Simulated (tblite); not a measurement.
C$_{2}$H$_{6}$FNSi: molecular dynamics

- system: C$_{2}$H$_{6}$FNSi
- method: GFN2-xTB Langevin dynamics, gas phase (tblite 0.8.0)

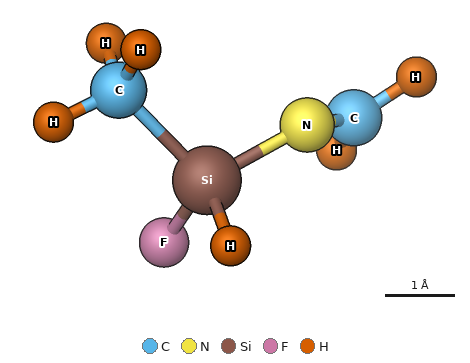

**Figure 1.** The structure as given in the input (ball-and-stick view, seen at a tilt).

### Results in brief

```csv
quantity,value
outcome,finished
mean temperature over the second half,354 K
trajectory,"41 frames kept, 1000 fs"
hardware,"1 CPU thread, shared host"
wall time,24 s
peak memory,0.18 GiB
```

### The input
```
{"job": {"kind": "md", "xc": "GFN2-xTB", "basis": "xTB", "temperature": 300, "steps": 2000, "every": 50}, "charge": 0, "multiplicity": 1}
C     -2.217353    -0.108496     0.233212
N     -1.143711     0.507341     0.071616
Si     0.336049     0.171335    -0.734297
C      1.700390     0.072115     0.567399
F      0.339019    -1.237715    -1.546069
H     -3.015020     0.356273     0.808800
H     -2.431598    -1.103818    -0.166963
H      0.482130     1.185966    -1.760450
H      1.497012    -0.698608     1.305862
H      2.654333    -0.156654     0.102116
H      1.804174     1.014931     1.092810
```

The first line tells a small driver script what to run in tblite; the rest is the geometry in Å.

Run as:
```bash
OMP_NUM_THREADS=1 python <driver script> task.json out
```

### The program's output
```
t/fs     T/K      E/eV
    0.0   263.2   -456.15469
   25.0   181.9   -455.97292
   50.0   259.1   -455.84284
   75.0   223.1   -455.94762
  100.0   242.4   -455.90347
  125.0   242.7   -455.96411
  150.0   340.3   -455.83733
  175.0   205.6   -455.77459
  200.0   310.0   -455.79905
  225.0   250.8   -455.80438
  250.0   300.5   -455.73520
  275.0   441.7   -455.90850
  300.0   412.5   -455.85718
  325.0   402.7   -455.82404
  350.0   291.2   -455.77234
  375.0   320.4   -455.83933
  400.0   297.3   -455.79543
  425.0   222.7   -455.58299
  450.0   350.8   -455.84059
  475.0   359.3   -455.73240
  500.0   438.6   -455.87502
  525.0   296.5   -455.69564
  550.0   484.2   -455.88584
  575.0   441.4   -455.81978
  600.0   378.7   -455.73292
  625.0   442.4   -455.77558
  650.0   477.2   -455.88772
  675.0   329.8   -455.74737
  700.0   266.6   -455.75842
  725.0   273.6   -455.85565
  750.0   249.3   -455.82671
  775.0   191.0   -455.81403
  800.0   299.2   -455.85062
  825.0   362.3   -455.90762
  850.0   406.6   -455.76667
  875.0   359.9   -455.48065
  900.0   255.1   -455.70257
  925.0   382.9   -455.81846
  950.0   406.7   -455.78772
  975.0   350.0   -455.69178
 1000.0   350.4   -455.68745
```

### Trajectory as extended XYZ (Å, eV, eV/Å), 19 of the 41 frames kept, from step=0 to step=40
```
11
Properties=species:S:1:pos:R:3:forces:R:3 step=0 time_fs=0.0 energy=-456.15469 temperature=263.2
C    -2.2174   -0.1085    0.2332   -0.0011  -0.0012   0.0014
N    -1.1437    0.5073    0.0716   -0.0048   0.0036   0.0039
Si    0.3360    0.1713   -0.7343   -0.0020  -0.0051   0.0010
C     1.7004    0.0721    0.5674    0.0001   0.0028   0.0010
F     0.3390   -1.2377   -1.5461    0.0045  -0.0021  -0.0034
H    -3.0150    0.3563    0.8088    0.0035   0.0010  -0.0021
H    -2.4316   -1.1038   -0.1670    0.0017   0.0035   0.0000
H     0.4821    1.1860   -1.7604   -0.0005  -0.0005  -0.0034
H     1.4970   -0.6986    1.3059    0.0035  -0.0054  -0.0007
H     2.6543   -0.1567    0.1021   -0.0014  -0.0023  -0.0036
H     1.8042    1.0149    1.0928   -0.0035   0.0056   0.0059
11
Properties=species:S:1:pos:R:3:forces:R:3 step=2 time_fs=50.0 energy=-455.84284 temperature=259.1
C    -2.2526   -0.2229    0.2604    0.7472  -1.4977  -0.7615
N    -1.1622    0.3949    0.1632   -1.6381  -0.6153  -0.0514
Si    0.2924    0.1816   -0.6993   -0.9434   0.1329  -1.7136
C     1.5116    0.0882    0.6554    1.6037  -0.3696   1.9583
F     0.3147   -1.2130   -1.5663    0.1250   0.4088   0.1552
H    -3.0661    0.1834    0.7988   -0.6405   0.6016   0.5964
H    -2.5299   -1.2993   -0.1383    0.8639   1.6481   0.3190
H     0.2288    1.2860   -1.7114    0.2435  -0.6178   0.5035
H     1.3745   -0.8602    1.2479    0.0367   0.9298  -0.4644
H     2.5657    0.0712    0.3398   -0.4200   0.0793  -0.0294
H     1.4087    0.9449    1.3603    0.0222  -0.7001  -0.5120
11
Properties=species:S:1:pos:R:3:forces:R:3 step=4 time_fs=100.0 energy=-455.90347 temperature=242.4
C    -2.2706   -0.5392    0.4193   -1.3144   1.3768   1.4134
N    -1.3197    0.2058    0.1201   -0.5625  -0.5550   0.3473
Si    0.1482    0.0923   -0.6980    0.1351   0.2035  -0.7372
C     1.3929    0.1858    0.6669    0.7517   0.4016  -0.2718
F     0.4001   -1.2056   -1.6144    0.0910  -0.3861  -0.1555
H    -2.9754   -0.1327    1.2166    0.5554  -0.4548  -0.7703
H    -2.6164   -1.4705    0.0094    0.3779  -0.4905  -0.3819
H     0.1625    1.1856   -1.5979    0.0110   0.6100  -0.5972
H     1.3549   -0.7406    1.1644    0.3818  -1.1341   0.7280
H     2.4097    0.4176    0.3572   -0.0962  -0.2623  -0.1444
H     1.1294    0.9286    1.3758   -0.3308   0.6910   0.5695
11
Properties=species:S:1:pos:R:3:forces:R:3 step=7 time_fs=175.0 energy=-455.77459 temperature=205.6
C    -2.2908   -0.9731    0.5761    1.3301   0.6539  -1.8097
N    -1.5993   -0.0539    0.0131   -0.5997  -1.2731   1.3295
Si   -0.0338   -0.0508   -0.7227   -0.4563  -0.4726  -1.5533
C     1.4201    0.2717    0.3541    0.4235   0.8618   0.3809
F     0.6060   -1.3957   -1.5172   -0.8522   0.7698   0.4251
H    -3.2089   -0.8334    1.1039   -0.2944   0.6893   0.2638
H    -2.0793   -2.0209    0.3835    0.1740  -0.3169   0.2145
H    -0.1429    1.0162   -1.7020   -0.1894  -0.1652  -0.1998
H     1.4866   -0.5146    1.0502    0.3759  -0.8990   0.9765
H     2.3231    0.2790   -0.2466    0.0089   0.0900   0.0404
H     1.3442    1.1976    0.9127    0.0795   0.0619  -0.0680
11
Properties=species:S:1:pos:R:3:forces:R:3 step=9 time_fs=225.0 energy=-455.80438 temperature=250.8
C    -2.2712   -1.1701    0.2975   -0.2449  -0.2925   0.6397
N    -1.4276   -0.2809    0.0631   -0.0711  -0.0764  -0.3367
Si    0.0404   -0.0559   -0.8374   -2.3796  -1.6272  -0.6236
C     1.3624    0.4612    0.2792    0.4742  -0.1699   2.3746
F     0.4159   -1.5779   -1.3451    0.2143   0.4921  -0.1776
H    -3.1798   -0.8793    0.8491    0.1802  -0.0159  -0.1863
H    -2.2292   -2.2844    0.1411    0.3945   0.8982  -0.2834
H    -0.3758    0.7388   -1.9554    0.0710   0.1637  -0.3625
H     1.3984   -0.3301    1.0678    0.0331   0.6746  -0.2090
H     2.2843    0.3525   -0.2266    1.0447   0.4931  -0.3369
H     1.2256    1.4298    0.7881    0.2837  -0.5398  -0.4982
11
Properties=species:S:1:pos:R:3:forces:R:3 step=11 time_fs=275.0 energy=-455.90850 temperature=441.7
C    -2.1384   -1.3313    0.1074    0.4216   1.2123  -0.3512
N    -1.4760   -0.2590    0.0717    0.7311  -0.8238  -0.2811
Si    0.0519   -0.1859   -0.7920   -1.1981  -0.4333  -1.0502
C     1.3321    0.6636    0.2310    1.1645  -0.3078  -0.4572
F     0.3906   -1.7069   -1.3340    0.1187   0.4987   0.3815
H    -3.0482   -1.2934    0.6228   -1.2905  -0.1321   0.8247
H    -1.9339   -2.2354   -0.4279    0.4091  -0.5371  -0.2098
H    -0.2106    0.4643   -2.0733    0.0487   0.0398   0.0744
H     1.6690    0.0381    1.0292    0.2964  -0.4347   0.5142
H     2.2194    0.8792   -0.4000   -0.6119   0.1609   0.5148
H     0.9304    1.5358    0.6873   -0.0897   0.7571   0.0400
11
Properties=species:S:1:pos:R:3:forces:R:3 step=13 time_fs=325.0 energy=-455.82404 temperature=402.7
C    -2.0521   -1.5437    0.4125   -0.0042  -0.0703   0.4726
N    -1.4270   -0.5585   -0.0297   -1.6374   0.6510   0.5987
Si   -0.0140   -0.2590   -0.8729    1.4400  -0.7425  -1.5608
C     1.2148    0.7640    0.1218   -0.3600   0.2060   0.5818
F     0.6677   -1.7347   -1.1209    0.1999   0.0127   0.0632
H    -3.0217   -1.4030    0.9676    0.9425  -0.2367  -0.6440
H    -1.5865   -2.5346    0.3340   -0.5837  -0.1377   0.1798
H    -0.1480    0.0646   -2.3248   -0.2668   0.1534   0.7665
H     1.7808    0.1446    0.8802   -0.5461   0.9830  -1.0031
H     1.8478    1.3070   -0.5787    0.3716  -0.3821   0.3159
H     0.6277    1.5596    0.6118    0.4441  -0.4369   0.2294
11
Properties=species:S:1:pos:R:3:forces:R:3 step=16 time_fs=400.0 energy=-455.79543 temperature=297.3
C    -1.9593   -1.6621    0.6429    2.2315   0.4247  -0.8876
N    -1.4621   -0.7818   -0.1068   -0.1582   0.4272   0.2301
Si    0.0532   -0.4507   -0.8771   -0.0223  -2.2613  -0.2030
C     1.0454    0.7971    0.0392   -0.7686   1.1347   0.6672
F     1.0139   -1.8363   -0.8967   -0.6505   0.9077  -0.1561
H    -2.8885   -1.5120    1.1055   -1.1428   0.0004   0.3362
H    -1.3376   -2.5217    0.8764   -0.3888  -0.5146   0.3326
H    -0.4072   -0.1048   -2.1879    0.0910   0.0160  -0.4637
H     1.1705    0.5342    1.0642    0.1748  -0.3999   0.7725
H     1.9676    1.1984   -0.2904    0.8313  -0.2362  -0.7658
H     0.3824    1.6518    0.0604   -0.1973   0.5015   0.1376
11
Properties=species:S:1:pos:R:3:forces:R:3 step=18 time_fs=450.0 energy=-455.84059 temperature=350.8
C    -1.7981   -1.6370    0.6909   -1.2514  -1.0218   0.6930
N    -1.4017   -0.7326   -0.0489    0.2096   0.5555  -0.9109
Si    0.0968   -0.6120   -0.9211    0.2314  -0.3848   0.5493
C     1.0836    0.6616    0.0453   -0.2208   1.7012  -0.1646
F     1.0087   -1.9843   -0.7257   -0.4909   0.5494  -0.3630
H    -2.8672   -1.7673    0.9939    0.7165   0.5884  -0.1611
H    -1.1711   -2.4354    1.0554    0.3346  -0.4506   0.1892
H    -0.4273   -0.4346   -2.2564    0.2966  -0.0869  -0.1461
H     1.0765    0.3068    1.0617    0.2263   0.0490   0.4248
H     2.0988    0.9652   -0.2248   -0.1607  -0.6836  -0.1958
H     0.5517    1.6456    0.0416    0.1088  -0.8159   0.0851
11
Properties=species:S:1:pos:R:3:forces:R:3 step=20 time_fs=500.0 energy=-455.87502 temperature=438.6
C    -1.7583   -1.6540    0.8226    2.1900   0.2877  -0.7909
N    -1.2126   -0.8478    0.0051   -1.0802  -0.7221   1.0035
Si    0.2337   -0.7526   -0.8993   -0.0852   1.0176  -0.3190
C     1.1279    0.7565   -0.0755    1.2859   0.1024  -0.6748
F     1.1026   -2.1333   -0.8260   -0.0586   0.4391  -0.1084
H    -2.5718   -1.3524    1.4437   -0.6197   0.1254  -0.0284
H    -1.2718   -2.6273    1.0671   -0.5356   0.3419  -0.1260
H    -0.1565   -0.4375   -2.3039    0.2598  -0.3989   0.6371
H     1.7058    0.3890    0.7692   -0.0883  -0.0158   0.1894
H     1.9112    1.2427   -0.7299   -0.8721  -0.7397   0.3106
H     0.5375    1.5983    0.2745   -0.3959  -0.4376  -0.0931
11
Properties=species:S:1:pos:R:3:forces:R:3 step=22 time_fs=550.0 energy=-455.88584 temperature=484.2
C    -1.7023   -1.7236    0.9763    0.8053  -2.0661   0.2932
N    -1.1834   -0.9439    0.1743    0.6518   0.6640  -0.3608
Si    0.2384   -0.9115   -0.8023    0.8067   0.8396   1.5304
C     1.2886    0.6668   -0.4464    0.2956  -0.0911   1.0572
F     1.3802   -2.0727   -0.7071   -0.2195  -0.0600   0.1412
H    -2.5804   -1.5109    1.5220   -0.9391   0.5311   0.3505
H    -1.3175   -2.7723    1.1925   -0.1257   0.8635  -0.1542
H    -0.2646   -1.0805   -2.0868   -0.5188  -0.0949  -1.5121
H     2.0843    0.5359    0.3323   -0.8010  -0.2686  -0.4991
H     1.8384    0.8431   -1.3474    0.2021   0.2760  -0.5486
H     0.7849    1.6007   -0.1599   -0.1575  -0.5934  -0.2976
11
Properties=species:S:1:pos:R:3:forces:R:3 step=24 time_fs=600.0 energy=-455.73292 temperature=378.7
C    -1.5019   -1.7130    1.1004   -0.8560   1.8453   0.2095
N    -0.9065   -0.9009    0.3355   -0.8471  -1.1984   0.5515
Si    0.3016   -0.9136   -0.8602    0.8964  -1.4930  -0.0085
C     1.3131    0.6725   -0.8633    0.9251   0.7454  -0.8416
F     1.3642   -2.1457   -0.4668   -0.3991   0.5669  -0.4147
H    -2.5171   -1.3284    1.4412    0.9040  -0.6772  -0.1343
H    -1.1732   -2.6295    1.6180    0.2561   0.3138  -0.6469
H    -0.3676   -1.4386   -2.1122    0.4544   0.4993   0.7156
H     1.9809    0.9211   -0.0173   -0.5595  -0.5980  -0.2177
H     2.0078    0.7143   -1.7691   -1.1043  -0.0238   1.0075
H     0.5910    1.4921   -0.9211    0.3300   0.0198  -0.2204
11
Properties=species:S:1:pos:R:3:forces:R:3 step=27 time_fs=675.0 energy=-455.74737 temperature=329.8
C    -1.3818   -0.9390    1.4178   -0.4095   1.0363  -2.0950
N    -0.9658   -0.6714    0.2591   -1.7176   0.5610   1.3066
Si    0.1599   -1.1307   -0.8701    1.8933  -0.2785  -0.6276
C     1.1045    0.4707   -1.2597   -2.1038  -0.2005  -0.9535
F     1.3473   -2.2216   -0.5231   -0.4041   0.2020   0.0209
H    -2.3025   -0.5045    1.7924    0.1369   0.1076   0.0670
H    -0.8508   -1.6436    1.9412    0.8288  -1.5142   1.8872
H    -0.6053   -1.7948   -1.8818   -0.1922  -0.1624  -0.3249
H     2.0627    0.5278   -0.8296    0.8164   0.2675   0.2139
H     1.0739    0.5892   -2.3337    0.9190  -0.3524  -0.4223
H     0.4413    1.2955   -1.0346    0.2329   0.3335   0.9277
11
Properties=species:S:1:pos:R:3:forces:R:3 step=29 time_fs=725.0 energy=-455.85565 temperature=273.6
C    -1.3062   -0.6570    1.5328    1.8523  -1.3419  -0.3452
N    -1.0312   -0.6166    0.3147   -0.9707   0.9051   0.6796
Si   -0.0197   -1.1516   -0.8946    1.1689  -0.2610  -1.4283
C     1.0610    0.2837   -1.5528    0.6156  -1.2370  -0.7602
F     1.1409   -2.2421   -0.5262   -0.3321  -0.0927   0.0634
H    -1.8596    0.1076    2.0015   -0.8495   0.5101   0.3882
H    -0.8018   -1.4310    2.1595   -0.5823   0.4435   0.1010
H    -0.8380   -1.6843   -1.9698   -0.0714  -0.1855   0.2015
H     2.0981    0.1329   -1.2132   -0.5326   0.5173   0.3206
H     1.1851    0.2068   -2.6553   -0.4944   0.1348   0.6422
H     0.6285    1.2246   -1.3070    0.1963   0.6073   0.1372
11
Properties=species:S:1:pos:R:3:forces:R:3 step=31 time_fs=775.0 energy=-455.81403 temperature=191.0
C    -1.2802   -0.5004    1.3894    0.0626  -1.1756   2.1377
N    -1.1237   -0.3298    0.1797    0.3207  -0.1336  -0.5853
Si   -0.1856   -1.1556   -1.0068   -0.1426   0.9259  -0.5292
C     0.9830    0.1553   -1.7655    0.7567  -1.2657   0.4517
F     0.8485   -2.2705   -0.5117    0.3448  -0.6234   0.3637
H    -1.9766    0.1735    1.9384    0.5895  -0.5684  -0.1817
H    -0.7730   -1.3956    2.0379   -0.9514   1.8107  -1.1519
H    -1.1601   -1.9015   -1.7854    0.0858   0.0870  -0.0937
H     1.9910    0.0022   -1.3479   -0.3921   0.3454   0.5255
H     1.2148   -0.0977   -2.7798   -0.5484   0.2053  -0.8481
H     0.6749    1.1692   -1.6478   -0.1257   0.3926  -0.0886
11
Properties=species:S:1:pos:R:3:forces:R:3 step=33 time_fs=825.0 energy=-455.90762 temperature=362.3
C    -1.2794   -0.4164    1.2284    0.2617   0.1555   0.0227
N    -1.1358   -0.2499   -0.0060    0.1117  -0.4823   0.4542
Si   -0.2203   -1.1204   -1.2045   -0.6671  -1.0305   2.0052
C     0.8507    0.1152   -2.0526    0.0023   0.3910  -1.1045
F     0.6436   -2.2905   -0.4050    0.0368   0.4521  -0.4233
H    -2.0499    0.1395    1.7427   -0.2633   0.2504   0.0375
H    -0.6777   -1.0291    1.9366   -0.0575   0.0356  -0.7544
H    -1.2521   -2.0052   -1.7031   -0.0052   0.0974  -0.5380
H     1.8147    0.2241   -1.5954    0.5069  -0.2172   0.0490
H     0.9491   -0.1713   -3.1113    0.2382   0.3029   0.4078
H     0.3977    1.0995   -2.0047   -0.1644   0.0451  -0.1561
11
Properties=species:S:1:pos:R:3:forces:R:3 step=36 time_fs=900.0 energy=-455.70257 temperature=255.1
C    -1.4970   -0.2117    1.0203   -0.5612   0.5579  -1.6723
N    -1.3107   -0.3797   -0.2238   -1.0442   0.0247   1.1434
Si   -0.3128   -1.2782   -1.2930    0.6517   1.4626  -0.4073
C     0.8248   -0.0473   -2.2791   -2.0065   0.5277  -0.6503
F     0.8260   -2.2761   -0.7273   -0.0688  -0.3117   0.2924
H    -2.3145    0.3072    1.5695    0.0562  -0.1195  -1.3055
H    -0.7764   -0.4886    1.7043    1.6617  -0.9443   1.5690
H    -1.1769   -2.0626   -2.1468   -0.1145  -0.1029   0.1651
H     1.7238    0.2178   -1.7537    0.2183  -0.0725  -0.0969
H     0.9915   -0.5657   -3.2224    0.6224   0.0623   0.1753
H     0.2970    0.9026   -2.6201    0.5848  -1.0844   0.7874
11
Properties=species:S:1:pos:R:3:forces:R:3 step=38 time_fs=950.0 energy=-455.78772 temperature=406.7
C    -1.5816    0.0113    0.9854    0.6008   0.6281   1.0342
N    -1.4212   -0.6218   -0.0682    0.0718   0.2050  -0.4341
Si   -0.3159   -1.2160   -1.2527   -0.4887  -0.8118   0.1183
C     0.6191   -0.0822   -2.3962    1.7557   0.6679   1.0282
F     0.7088   -2.3315   -0.6634   -0.0989   0.2347   0.0667
H    -2.5671    0.3629    1.3397    0.1783  -0.4302  -0.4212
H    -0.7729    0.3287    1.7131   -0.3933  -0.3559  -0.6799
H    -1.1580   -1.9375   -2.1904   -0.2773  -0.3151   0.1669
H     1.4789    0.4058   -1.9082   -0.1420  -0.1807   0.2127
H     1.0843   -0.5554   -3.2425   -0.3976  -0.3297  -0.3621
H     0.0169    0.7368   -2.6701   -0.8089   0.6876  -0.7298
11
Properties=species:S:1:pos:R:3:forces:R:3 step=40 time_fs=1000.0 energy=-455.68745 temperature=350.4
C    -1.4131    0.1992    0.9009    0.4588  -0.5219   0.0158
N    -1.6319   -0.5965   -0.0514    1.1584   0.0512   0.0249
Si   -0.5521   -1.3840   -1.2169    0.2224  -1.4138   1.0703
C     0.3666   -0.0310   -2.0635    0.2118   1.7619  -0.1906
F     0.7121   -2.2473   -0.5009   -1.0513   0.5580  -0.3452
H    -2.2941    0.5028    1.4437   -0.1718   0.3718   0.2294
H    -0.4297    0.5828    1.3561   -0.9883  -0.6222  -0.8843
H    -1.2439   -2.4434   -1.9507   -0.0138   0.3393   0.2515
H     1.0444    0.3387   -1.3030    0.3334   0.1838   0.2281
H     0.9730   -0.0865   -2.9568   -0.2591  -0.6614  -0.1694
H    -0.3391    0.7937   -2.2106    0.0995  -0.0466  -0.2306
```

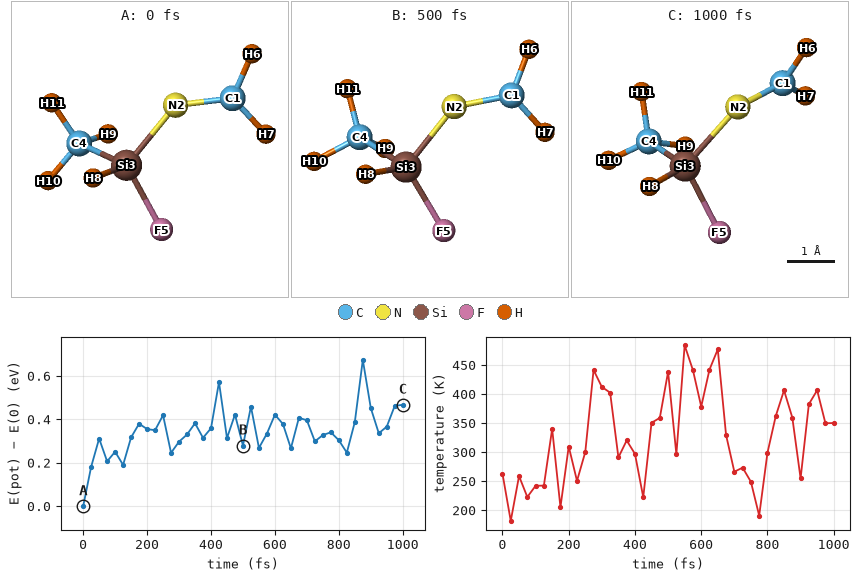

**Figure 2.** Frames of the molecular dynamics (ball-and-stick, seen at a tilt) above the curves, on which the letters mark them. The trajectory kept here has 41 frames over 1000 fs. The temperature starts at 263 K, ranges from 182 to 484 K and averages 354 K over the second half. The potential energy ends 0.467 eV above its first value. After an unweighted best fit of the last frame on the first, the root-mean-square displacement is 0.53 Å, and H7 has moved furthest (1.17 Å).

Hardware: one thread of Intel Xeon at 2.5 GHz. The machine was shared with other jobs.
